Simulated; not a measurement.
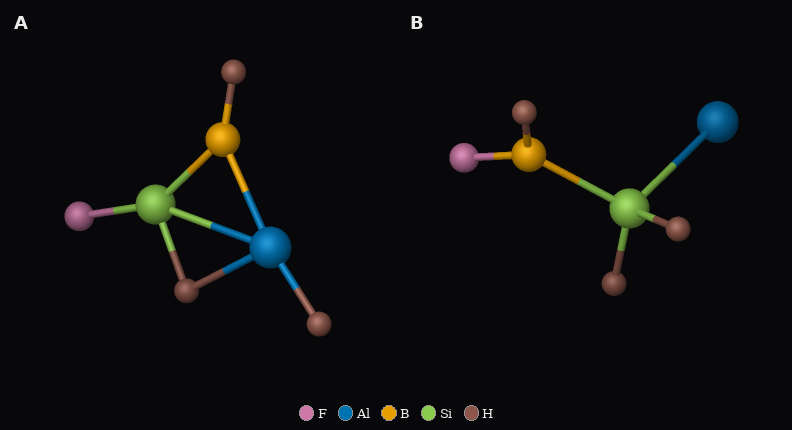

2 stationary structures of one formula. Geometries: PBE0-D4/def2-TZVP. Electronic energies: RHF-CCSD(T) (frozen core)/def2-TZVPP, without zero-point energy. No frequency run is at hand to confirm each as a minimum. Each is one conformer, not always the lowest.

> Rank them by energy, lowest first.

B is lowest (C1); A lies 0.203 eV above it (Cs).

Give E(B) − E(A) in eV at these levels too: RHF-CCSD(T) (frozen core)/def2-TZVPP; ωB97M-V/def2-TZVPP; PBE0-D4/def2-TZVP; r2SCAN-D4/def2-TZVPP; PBE-D4/def2-TZVPP; PBE0-D4/def2-TZVPP; B3LYP-D4/def2-TZVPP.

| level | E(B) − E(A) (eV) |
| --- | --- |
| RHF-CCSD(T) (frozen core)/def2-TZVPP | −0.203 |
| ωB97M-V/def2-TZVPP | −0.190 |
| PBE0-D4/def2-TZVP | −0.148 |
| r2SCAN-D4/def2-TZVPP | +0.109 |
| PBE-D4/def2-TZVPP | −0.081 |
| PBE0-D4/def2-TZVPP | −0.140 |
| B3LYP-D4/def2-TZVPP | −0.386 |

Cost: 14 timed runs behind this (inputs of 7 atoms) needed 2.2 to 74 s of wall time each (median 4.9 s), on 2 threads of Arm Neoverse V1. The hosts were shared, and the program was a development build.
